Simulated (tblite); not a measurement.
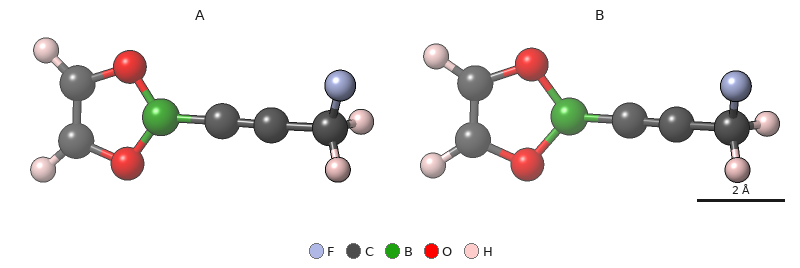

Two geometries of C$_{5}$H$_{4}$BFO$_{2}$, drawn at one scale. One is the start of a relaxation, the other its converged end. Style: ball-and-stick. Shown at a tilt.

Theory: GFN2-xTB geometry optimisation, gas phase (tblite). 

> Which geometry has the lower energy?

Structure A is the relaxed one. The B atom moves most after the best rigid fit: 0.44 Å. Largest moves by element: B 0.44 Å, H 0.36 Å, C 0.29 Å, O 0.25 Å, F 0.19 Å. Near-neighbour distances that change, for instance: B–O 1.493 → 1.380 Å, B–C 1.555 → 1.513 Å, C–H 1.107 → 1.071 Å, C–O 1.385 → 1.354 Å. Bond angles that change, for instance: C–C–H 121.7° → 132.0°, O–C–H 127.1° → 118.4°, C–C–H 125.3° → 132.0°. Over 44 geometry steps the energy falls by 76.1 kJ/mol.

The GFN2-xTB geometry optimisation behind this (13 atoms in its input) took 0.69 s (wall time) on one thread of Intel Xeon at 2.5 GHz, with a peak memory of 0.18 GiB. The host was shared with other jobs.
